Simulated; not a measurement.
C₂H₉InO₃S (SMILES C[S+](C)[In-]([OH])([OH])[OH])

Input file:

```
crystal:
  periodic: [false, false, false]
  atoms:
    - {symbol: C, position_ang: [-0.144521, 0.500709, 1.920581]}
    - {symbol: S, position_ang: [1.168351, 0.300238, 0.706938]}
    - {symbol: C, position_ang: [1.310899, -1.493061, 0.661798]}
    - {symbol: In, position_ang: [-0.431201, 0.635709, -1.386190]}
    - {symbol: O, position_ang: [0.792176, 0.533715, -2.957524]}
    - {symbol: O, position_ang: [-1.242777, 2.359409, -0.777801]}
    - {symbol: O, position_ang: [-1.501098, -1.006185, -0.915917]}
    - {symbol: H, position_ang: [-0.978895, -0.152470, 1.663163]}
    - {symbol: H, position_ang: [0.235637, 0.274298, 2.916370]}
    - {symbol: H, position_ang: [-0.467072, 1.540524, 1.865806]}
    - {symbol: H, position_ang: [2.049407, -1.734395, -0.102761]}
    - {symbol: H, position_ang: [0.345788, -1.928644, 0.399615]}
    - {symbol: H, position_ang: [1.661687, -1.854452, 1.628426]}
    - {symbol: H, position_ang: [0.631454, -0.262125, -3.469996]}
    - {symbol: H, position_ang: [-0.995119, 3.097062, -1.339403]}
    - {symbol: H, position_ang: [-2.434736, -0.810334, -0.813105]}
basis:
  gaussian: {orbitals: def2-TZVPP}
hamiltonian: {xc: pbe0, dispersion: d4}
output: {orbitals: {seedname: orbitals}}
```

Launched as:

```sh
dft run in.yaml --threads 2 --pin off --events-out ev --progress --plain --max-ram 31744MiB --backend cuda --devices 0, --max-vram 18GiB
```

Geometry: PBE0-D4/def2-TZVP; core potentials replace the inner electrons of In.

These are results of RKS PBE0-D4/def2-TZVPP, not measurements.

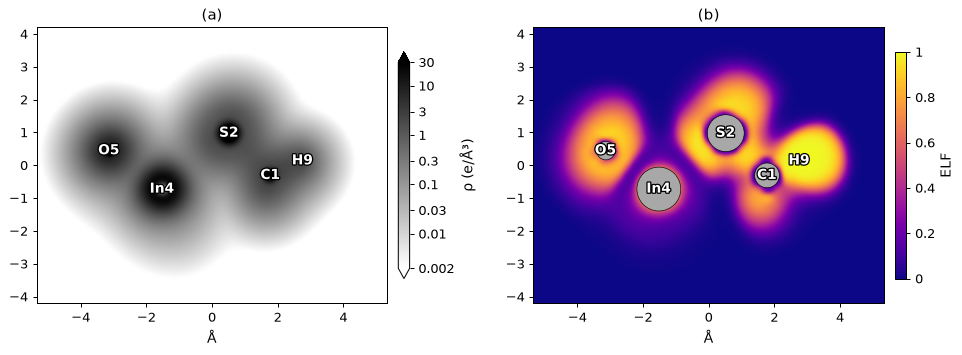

Figure 1. (a) electron density; (b) electron localisation function on the plane of atoms S2, In4 and O5. Grey discs cover the atomic cores in the ELF map.

> Read the bonding off the picture.

- The section cuts through C, S, In, O and H sites.
- C–S (1.80 Å): ρ at the midpoint is about 1.3 e/Å³; the ELF peaks at about 0.90 between the atoms (localised, covalent bonding).
- In–O (1.99 Å): the density is about 0.77 e/Å³ at the midpoint; the ELF peaks at about 0.85 in the valence shell of O, 0.6 Å from its nucleus, and drops to about 0.15 between the two atoms.
- In–S (2.66 Å): ρ at the midpoint is about 0.36 e/Å³; the ELF peaks at about 0.95 in the valence shell of S, 0.9 Å from its nucleus, and drops to about 0.15 between the two atoms.
- C–H (1.09 Å): ρ at the midpoint is about 2 e/Å³; the ELF climbs to about 1 towards the hydrogen, as it does in any bond to H; a covalent bond by its length.
- The ELF also peaks beside O5 and S2, away from the bonds: lone-pair regions.

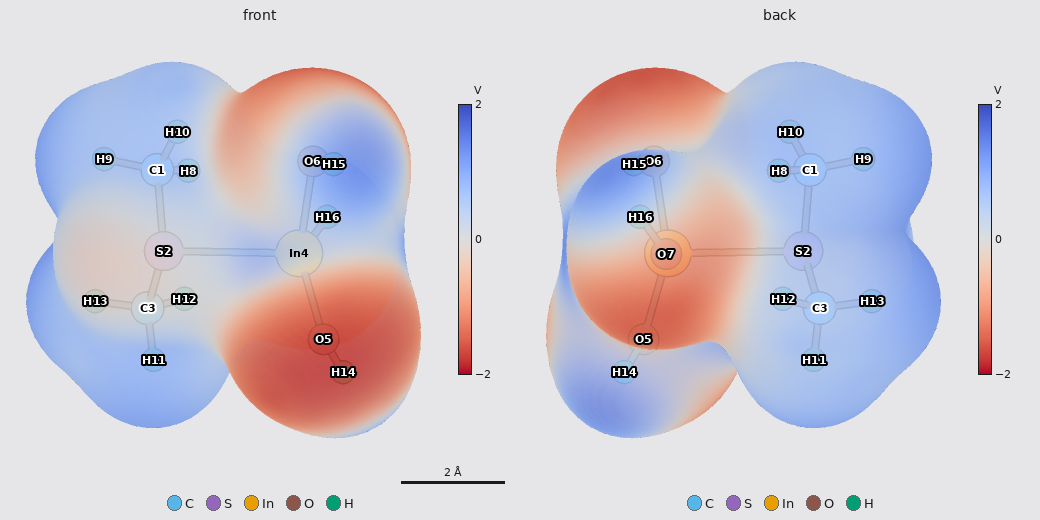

Figure 2. The electrostatic potential painted on the density surface at 0.001 e/bohr³, seen from the front and from behind; the colour scale runs from red (negative) to blue (positive).

> Where is the surface potential most negative and most positive?

The most negative region (about −1.7 V, or −39 kcal/mol for a unit charge) lies over O5, the most positive (about +1.2 V, or +28 kcal/mol for a unit charge) over In4, H14, H15 and H16. O5 is a likely acceptor of a hydrogen bond.

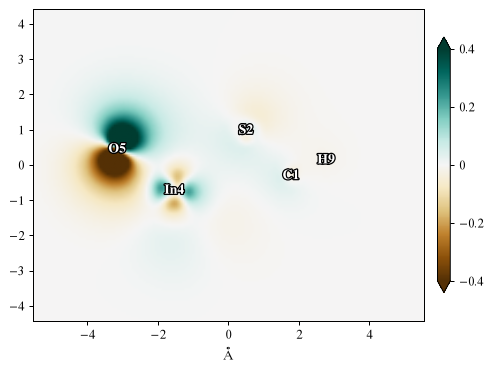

Figure 3. The HOMO−1 on the plane of atoms S2, In4 and O5 (values in Å⁻³ᐟ²; the overall sign is arbitrary).

> Describe this orbital and give its energy.

By Hirshfeld shares it lies mainly on O5 (about 45 %), O6 (about 25 %), O7 (about 15 %) and In4 (about 10 %); largely a combination of lone pairs on O5, O6 and O7. Its energy is −7.84 eV.

Cost: the PBE0-D4/def2-TZVPP single point behind this (16 atoms in its input) took 2.8 s of wall time on one NVIDIA H100 GPU, with 2 threads (processor not recorded). The GPU was shared, so the time is rough. The program was a development build.
